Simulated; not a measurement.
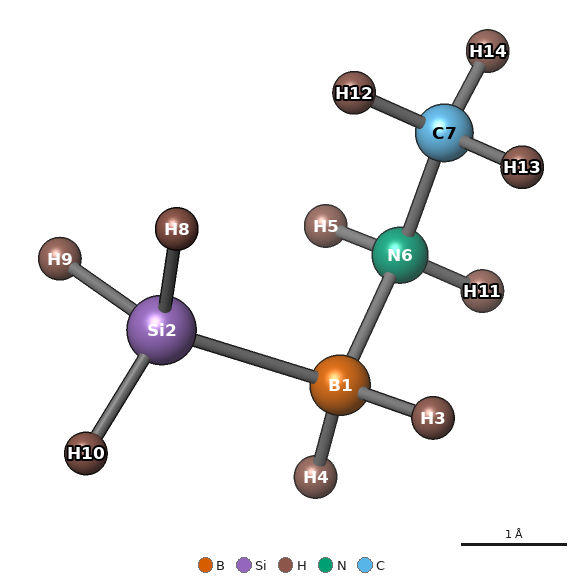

The geometry was computed by an optimisation with PBE0-D4/def2-TZVP.

Question: Describe the coordination of atom 6.

Answer: N6 has 4 neighbours (B1 at 1.62, H5 at 1.02, C7 at 1.47, H11 at 1.02 Å); the arrangement is tetrahedral.

Question: How are the neighbours of atom 2 arranged?

Answer: Si2 has 4 neighbours (B1 at 2.02, H8 at 1.50, H9 at 1.51, H10 at 1.49 Å); the arrangement is tetrahedral.

Question: Describe the coordination of atom 7.

Answer: C7 has 4 neighbours (N6 at 1.47, H12 at 1.09, H13 at 1.09, H14 at 1.09 Å); the arrangement is tetrahedral.

Question: What is the geometry at B1?

Answer: B1 has 4 neighbours (Si2 at 2.02, H3 at 1.21, H4 at 1.21, N6 at 1.62 Å); the arrangement is tetrahedral.

Question: What is the dihedral angle Si2–B1–N6–C7?

Answer: 65° in size, that is gauche.

Timing: the PBE0-D4/def2-TZVP run behind this (14 atoms in its input) took 56 s of wall time on 4 threads of Arm Neoverse V1. The host was shared, so the time is rough. The program was a development build.
